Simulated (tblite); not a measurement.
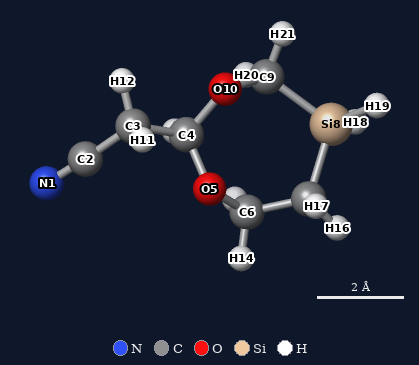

Fig. 1: The starting structure (ball-and-stick view, seen at a tilt; atoms are numbered from 1 in the order of the input). Bond lengths as drawn: C–C 1.47 to 1.55 Å, C–H 1.08 to 1.10 Å, C–N 1.16 Å, C–O 1.42 to 1.45 Å, C–Si 1.87 to 1.88 Å and H–Si 1.49 to 1.50 Å.

## Geometry relaxation, with input and output: C₆H₁₁NO₂Si (part 1 of 3)

The run: geometry relaxation of C₆H₁₁NO₂Si. Method and program: GFN2-xTB geometry optimisation, gas phase (tblite 0.8.0).

It belongs to a series of runs on one base structure; here: O inserted into a C-C bond.

## The input
```
{"job": {"kind": "relax", "xc": "GFN2-xTB", "basis": "xTB"}, "charge": 0, "multiplicity": 1}
N      4.249300     0.319700    -1.062100
C      3.467100    -0.015100    -0.271400
C      2.509700    -0.488900     0.735700
C      1.073500    -0.340900     0.182000
O      0.715100     1.029400     0.289500
C     -0.373800     1.434200    -0.551000
C     -1.681800     1.399800     0.220500
Si    -2.398200    -0.311500     0.440900
C     -0.991600    -1.560300     0.418300
O      0.242200    -1.173400     1.026300
H      2.609300     0.085200     1.659300
H      2.705600    -1.536400     0.980300
H      1.040200    -0.696600    -0.840600
H     -0.162200     2.477100    -0.819800
H     -0.400800     0.875900    -1.484300
H     -2.427800     2.016000    -0.279700
H     -1.528400     1.831300     1.223600
H     -3.325600    -0.617100    -0.693200
H     -3.183600    -0.384600     1.706900
H     -0.803700    -1.892700    -0.602900
H     -1.343300    -2.434400     0.970000
```

The first line tells a small driver script what to run in tblite; the rest is the geometry in Å.

Machine: 1 CPU thread, shared host.

Command:
```bash
OMP_NUM_THREADS=1 python <driver script> task.json out
```

## Log
```
step      E/eV     max force
  0    -848.51784    2.422
  1    -848.55868    6.162
  2    -848.63936    1.864
  3    -848.69097    0.696
  4    -848.70409    0.335
  5    -848.72628    0.691
  6    -848.73593    0.425
  7    -848.74312    0.152
  8    -848.74719    0.225
  9    -848.75054    0.210
 10    -848.75314    0.123
 11    -848.75529    0.090
 12    -848.75681    0.124
 13    -848.75794    0.111
 14    -848.75890    0.063
 15    -848.75974    0.058
 16    -848.76047    0.072
 17    -848.76115    0.074
 18    -848.76172    0.054
 19    -848.76210    0.037
 20    -848.76234    0.032
 21    -848.76255    0.039
 22    -848.76279    0.049
 23    -848.76302    0.037
 24    -848.76318    0.028
 25    -848.76328    0.030
 26    -848.76337    0.025
 27    -848.76346    0.025
 28    -848.76354    0.021
 29    -848.76361    0.021
 30    -848.76367    0.019
 31    -848.76373    0.021
 32    -848.76379    0.018
 33    -848.76384    0.016
 34    -848.76388    0.014
 35    -848.76394    0.020
 36    -848.76400    0.019
 37    -848.76406    0.018
 38    -848.76412    0.018
 39    -848.76418    0.018
 40    -848.76424    0.017
 41    -848.76429    0.014
 42    -848.76435    0.017
 43    -848.76441    0.018
 44    -848.76449    0.024
 45    -848.76459    0.024
 46    -848.76469    0.023
 47    -848.76482    0.034
 48    -848.76503    0.044
 49    -848.76533    0.054
 50    -848.76572    0.048
 51    -848.76612    0.050
 52    -848.76653    0.056
 53    -848.76703    0.057
 54    -848.76767    0.072
 55    -848.76835    0.060
 56    -848.76897    0.058
 57    -848.76957    0.053
 58    -848.76952    0.124
 59    -848.77098    0.084
 60    -848.77188    0.061
 61    -848.77105    0.287
 62    -848.77449    0.069
 63    -848.77543    0.048
 64    -848.77558    0.206
 65    -848.77694    0.068
 66    -848.77757    0.064
 67    -848.77959    0.120
 68    -848.78038    0.068
 69    -848.78122    0.060
 70    -848.78416    0.183
 71    -848.78612    0.089
 72    -848.78762    0.115
 73    -848.78938    0.124
 74    -848.79182    0.169
 75    -848.79358    0.121
 76    -848.79484    0.094
 77    -848.79622    0.083
 78    -848.79762    0.077
 79    -848.79930    0.102
 80    -848.80103    0.089
 81    -848.80229    0.123
 82    -848.80468    0.110
 83    -848.80744    0.143
 84    -848.81010    0.127
 85    -848.81245    0.099
 86    -848.81379    0.122
 87    -848.81541    0.101
 88    -848.81679    0.055
 89    -848.81760    0.054
 90    -848.81835    0.075
 91    -848.81906    0.089
 92    -848.81994    0.088
 93    -848.82070    0.055
 94    -848.82126    0.046
 95    -848.82163    0.067
 96    -848.82196    0.062
 97    -848.82227    0.065
 98    -848.82252    0.041
 99    -848.82270    0.027
100    -848.82290    0.044
101    -848.82321    0.071
102    -848.82369    0.084
103    -848.82415    0.068
104    -848.82441    0.028
105    -848.82453    0.024
106    -848.82459    0.093
107    -848.82471    0.031
108    -848.82488    0.027
109    -848.82510    0.042
110    -848.82521    0.041
111    -848.82532    0.029
112    -848.82540    0.019
113    -848.82547    0.017
114    -848.82553    0.020
115    -848.82560    0.023
116    -848.82568    0.020
117    -848.82580    0.026
118    -848.82598    0.030
119    -848.82622    0.032
120    -848.82650    0.040
121    -848.82679    0.036
122    -848.82707    0.036
123    -848.82733    0.037
124    -848.82758    0.035
125    -848.82782    0.039
126    -848.82805    0.045
127    -848.82830    0.047
128    -848.82857    0.033
129    -848.82879    0.042
130    -848.82899    0.030
131    -848.82916    0.031
132    -848.82943    0.032
133    -848.82971    0.037
134    -848.83000    0.040
135    -848.83026    0.068
136    -848.83060    0.040
137    -848.83097    0.061
138    -848.83137    0.037
139    -848.83151    0.036
140    -848.83162    0.030
141    -848.83172    0.020
142    -848.83186    0.028
143    -848.83201    0.032
144    -848.83216    0.030
145    -848.83230    0.030
146    -848.83246    0.027
147    -848.83261    0.028
148    -848.83273    0.030
149    -848.83286    0.032
150    -848.83299    0.026
151    -848.83309    0.032
152    -848.83318    0.027
153    -848.83327    0.027
154    -848.83335    0.020
155    -848.83342    0.024
156    -848.83351    0.046
157    -848.83363    0.039
158    -848.83376    0.037
159    -848.83385    0.020
160    -848.83392    0.019
161    -848.83396    0.027
162    -848.83399    0.016
163    -848.83402    0.011
164    -848.83404    0.013
165    -848.83407    0.015
166    -848.83410    0.021
167    -848.83415    0.026
168    -848.83424    0.025
169    -848.83439    0.035
170    -848.83457    0.038
171    -848.83473    0.026
172    -848.83488    0.033
173    -848.83502    0.035
174    -848.83521    0.046
175    -848.83547    0.043
176    -848.83588    0.056
177    -848.83619    0.073
178    -848.83678    0.137
179    -848.83808    0.174
180    -848.83930    0.236
181    -848.84497    0.145
182    -848.84733    0.288
183    -848.84609    0.259
184    -848.85323    0.089
185    -848.85476    0.162
186    -848.85613    0.204
187    -848.85819    0.096
188    -848.85943    0.093
189    -848.86185    0.084
190    -848.86275    0.066
191    -848.86368    0.088
192    -848.86454    0.083
193    -848.86596    0.076
194    -848.86709    0.081
195    -848.86857    0.070
196    -848.86970    0.072
197    -848.87101    0.067
198    -848.87216    0.074
199    -848.87321    0.097
200    -848.87411    0.082
201    -848.87468    0.114
202    -848.87502    0.109
203    -848.87553    0.060
204    -848.87582    0.063
205    -848.87605    0.051
206    -848.87622    0.039
207    -848.87636    0.025
208    -848.87648    0.023
209    -848.87658    0.033
210    -848.87665    0.019
211    -848.87670    0.019
212    -848.87674    0.014
213    -848.87677    0.012
214    -848.87679    0.011
215    -848.87681    0.009
```

## Trajectory as extended XYZ (Å, eV, eV/Å), 23 of the 216 frames kept, from step=0 to step=215
```
21
Properties=species:S:1:pos:R:3:forces:R:3 step=0 energy=-848.51784
N     4.2493    0.3197   -1.0621   -1.7040  -0.6530   1.5930
C     3.4671   -0.0151   -0.2714    1.1090   0.2610  -0.7390
C     2.5097   -0.4889    0.7357    0.3590   0.3600  -0.6770
C     1.0735   -0.3409    0.1820   -0.4960   0.2760   2.0480
O     0.7151    1.0294    0.2895   -0.0280  -0.9840  -0.9670
C    -0.3738    1.4342   -0.5510    0.4690   0.7100   0.6260
C    -1.6818    1.3998    0.2205   -0.3080   0.3930   0.3060
Si   -2.3982   -0.3115    0.4409   -1.2520  -0.1480   0.1970
C    -0.9916   -1.5603    0.4183    0.2280  -0.5080   0.1720
O     0.2422   -1.1734    1.0263    0.4360   0.5960  -1.0360
H     2.6093    0.0852    1.6593   -0.0450   0.1390  -0.1380
H     2.7056   -1.5364    0.9803   -0.0220   0.0240  -0.1900
H     1.0402   -0.6966   -0.8406   -0.2150  -0.0960  -0.5350
H    -0.1622    2.4771   -0.8198    0.1870   0.0030   0.0680
H    -0.4008    0.8759   -1.4843   -0.0300  -0.3250  -0.0430
H    -2.4278    2.0160   -0.2797    0.1080   0.1870  -0.0310
H    -1.5284    1.8313    1.2236    0.1460   0.0640  -0.4480
H    -3.3256   -0.6171   -0.6932    0.3280  -0.0110   0.2840
H    -3.1836   -0.3846    1.7069    0.2890  -0.0040  -0.3400
H    -0.8037   -1.8927   -0.6029    0.1460  -0.1450  -0.2180
H    -1.3433   -2.4344    0.9700    0.2940  -0.1400   0.0690
21
Properties=species:S:1:pos:R:3:forces:R:3 step=10 energy=-848.75314
N     4.1997    0.3099   -1.0276   -0.1030  -0.0100   0.0660
C     3.4400   -0.0255   -0.2413    0.0720   0.0110  -0.0690
C     2.4887   -0.4830    0.7360   -0.0190   0.0020  -0.0470
C     1.0453   -0.3432    0.2020    0.0340  -0.0590  -0.0210
O     0.7344    1.0148    0.2443    0.0060  -0.0440  -0.0420
C    -0.3618    1.4532   -0.5342   -0.0150   0.0250  -0.0030
C    -1.6897    1.4266    0.2273   -0.0210  -0.0390   0.0350
Si   -2.4261   -0.3173    0.4480   -0.0270  -0.0050  -0.0040
C    -0.9903   -1.5961    0.4056   -0.0120   0.0140   0.0120
O     0.2285   -1.1442    0.9981    0.0120   0.0010   0.0220
H     2.5933    0.1174    1.6440   -0.0890  -0.0720  -0.0340
H     2.6892   -1.5358    0.9570   -0.0590   0.0720   0.0460
H     1.0005   -0.7069   -0.8533   -0.0110   0.0440   0.0890
H    -0.1107    2.4854   -0.7935    0.0090   0.0440  -0.0590
H    -0.4265    0.8611   -1.4590    0.0180   0.0590   0.0020
H    -2.4004    2.0713   -0.2916    0.0280  -0.0140  -0.0160
H    -1.5103    1.8819    1.2017    0.0050   0.0280   0.0230
H    -3.3076   -0.6441   -0.6887    0.0740   0.0090   0.0680
H    -3.1669   -0.3991    1.7131    0.0880  -0.0100  -0.0570
H    -0.7877   -1.9254   -0.6229    0.0250  -0.0170   0.0070
H    -1.2508   -2.4841    0.9833   -0.0160  -0.0370  -0.0180
21
Properties=species:S:1:pos:R:3:forces:R:3 step=20 energy=-848.76234
N     4.1748    0.3194   -1.0279    0.0090   0.0050  -0.0150
C     3.4282   -0.0303   -0.2367   -0.0190   0.0010   0.0190
C     2.4734   -0.4885    0.7348   -0.0100   0.0040  -0.0070
C     1.0367   -0.3481    0.1958   -0.0100  -0.0060   0.0160
O     0.7401    1.0145    0.2309   -0.0080  -0.0110  -0.0110
C    -0.3559    1.4678   -0.5389   -0.0150  -0.0060   0.0010
C    -1.6795    1.4329    0.2302   -0.0130  -0.0130  -0.0040
Si   -2.4040   -0.3171    0.4508    0.0010  -0.0060  -0.0010
C    -0.9838   -1.6088    0.4069   -0.0130   0.0120  -0.0120
O     0.2270   -1.1441    1.0038   -0.0240  -0.0040   0.0060
H     2.5488    0.1145    1.6420    0.0110  -0.0170  -0.0030
H     2.6631   -1.5372    0.9740    0.0020   0.0160   0.0060
H     0.9790   -0.7142   -0.8537    0.0190   0.0040   0.0040
H    -0.1030    2.5011   -0.8003    0.0100  -0.0090   0.0220
H    -0.4285    0.8854   -1.4684    0.0130   0.0150  -0.0150
H    -2.3937    2.0673   -0.2962   -0.0030  -0.0040   0.0040
H    -1.5061    1.8966    1.2031    0.0110  -0.0020  -0.0210
H    -3.2824   -0.6481   -0.6803    0.0000   0.0100   0.0000
H    -3.1248   -0.4098    1.7212    0.0280   0.0050   0.0110
H    -0.7681   -1.9352   -0.6201   -0.0100  -0.0160   0.0060
H    -1.2501   -2.5013    0.9774    0.0220   0.0220  -0.0080
21
Properties=species:S:1:pos:R:3:forces:R:3 step=29 energy=-848.76361
N     4.1660    0.3224   -1.0281    0.0010   0.0000  -0.0050
C     3.4220   -0.0286   -0.2349   -0.0030   0.0100   0.0130
C     2.4694   -0.4880    0.7381   -0.0010  -0.0030   0.0030
C     1.0335   -0.3497    0.1971   -0.0060  -0.0070   0.0020
O     0.7374    1.0125    0.2280    0.0010  -0.0040  -0.0020
C    -0.3561    1.4696   -0.5433    0.0020   0.0060   0.0030
C    -1.6801    1.4310    0.2243    0.0020  -0.0060  -0.0040
Si   -2.4023   -0.3186    0.4499    0.0080  -0.0050   0.0000
C    -0.9859   -1.6126    0.4029   -0.0020   0.0070   0.0000
O     0.2213   -1.1438    1.0037   -0.0040  -0.0080   0.0030
H     2.5457    0.1120    1.6467    0.0050   0.0060  -0.0020
H     2.6608   -1.5357    0.9778    0.0030  -0.0080  -0.0010
H     0.9823   -0.7187   -0.8512   -0.0010   0.0030  -0.0110
H    -0.1000    2.5053   -0.7896    0.0000   0.0070  -0.0050
H    -0.4228    0.8986   -1.4805    0.0040   0.0020   0.0070
H    -2.3979    2.0641   -0.2987    0.0120   0.0000  -0.0010
H    -1.5005    1.8954    1.1956   -0.0130  -0.0030  -0.0080
H    -3.2848   -0.6431   -0.6798   -0.0130   0.0000   0.0160
H    -3.0985   -0.4091    1.7342    0.0030   0.0030  -0.0040
H    -0.7680   -1.9435   -0.6222   -0.0040  -0.0060   0.0110
H    -1.2502   -2.5024    0.9781    0.0050   0.0060  -0.0150
21
Properties=species:S:1:pos:R:3:forces:R:3 step=39 energy=-848.76418
N     4.1590    0.3283   -1.0267    0.0060   0.0060  -0.0060
C     3.4181   -0.0245   -0.2315    0.0160   0.0050  -0.0050
C     2.4683   -0.4888    0.7411    0.0000  -0.0030   0.0000
C     1.0335   -0.3523    0.1971   -0.0160  -0.0020   0.0010
O     0.7388    1.0103    0.2301   -0.0070   0.0010   0.0040
C    -0.3511    1.4717   -0.5434    0.0010   0.0040   0.0020
C    -1.6792    1.4294    0.2167    0.0040  -0.0010  -0.0050
Si   -2.4007   -0.3193    0.4499    0.0000  -0.0040   0.0040
C    -0.9870   -1.6156    0.3975    0.0000   0.0020   0.0020
O     0.2199   -1.1482    1.0002   -0.0040  -0.0060   0.0050
H     2.5428    0.1116    1.6494   -0.0030   0.0040   0.0050
H     2.6643   -1.5357    0.9796   -0.0030  -0.0140   0.0020
H     0.9835   -0.7184   -0.8524    0.0070  -0.0010  -0.0080
H    -0.0939    2.5090   -0.7829    0.0010   0.0020   0.0000
H    -0.4128    0.9069   -1.4848   -0.0010  -0.0030   0.0140
H    -2.3935    2.0617   -0.3118   -0.0020  -0.0060  -0.0010
H    -1.5093    1.8939    1.1897    0.0040   0.0120  -0.0130
H    -3.3069   -0.6440   -0.6596   -0.0010  -0.0080  -0.0050
H    -3.0811   -0.4042    1.7427    0.0010   0.0010   0.0100
H    -0.7684   -1.9505   -0.6260   -0.0040   0.0110   0.0000
H    -1.2532   -2.5041    0.9734    0.0010   0.0010  -0.0060
21
Properties=species:S:1:pos:R:3:forces:R:3 step=49 energy=-848.76533
N     4.1516    0.3526   -1.0163    0.0100  -0.0020  -0.0020
C     3.4160   -0.0174   -0.2238    0.0270   0.0110  -0.0330
C     2.4683   -0.4956    0.7429   -0.0100   0.0030   0.0130
C     1.0349   -0.3597    0.1986   -0.0540  -0.0020   0.0030
O     0.7335    1.0010    0.2512   -0.0260   0.0070  -0.0150
C    -0.3412    1.4707   -0.5388   -0.0040   0.0040  -0.0080
C    -1.6834    1.4306    0.1969    0.0140   0.0060  -0.0140
Si   -2.4001   -0.3165    0.4661    0.0180   0.0020   0.0150
C    -0.9919   -1.6155    0.3862    0.0190  -0.0130  -0.0110
O     0.2223   -1.1685    0.9898   -0.0060  -0.0150   0.0170
H     2.5357    0.1033    1.6518    0.0110   0.0030   0.0440
H     2.6665   -1.5421    0.9775    0.0130  -0.0270   0.0040
H     0.9880   -0.7113   -0.8557    0.0030  -0.0020  -0.0140
H    -0.0777    2.5095   -0.7664   -0.0020  -0.0110  -0.0100
H    -0.3855    0.9109   -1.4842   -0.0130   0.0040   0.0140
H    -2.3949    2.0416   -0.3601    0.0140   0.0050   0.0020
H    -1.5298    1.9236    1.1588   -0.0320  -0.0070  -0.0060
H    -3.3415   -0.6651   -0.6078    0.0170   0.0170   0.0070
H    -3.0375   -0.3881    1.7812   -0.0060   0.0030   0.0160
H    -0.7811   -1.9324   -0.6438    0.0040   0.0060  -0.0300
H    -1.2613   -2.5146    0.9441    0.0060   0.0090   0.0080
```

Time and hardware: the GFN2-xTB geometry optimisation behind this (21 atoms in its input) took 1.7 s of wall time on one thread of Arm Neoverse V2, with a peak memory of 0.18 GiB. The machine was shared with other jobs, which can slow a run.
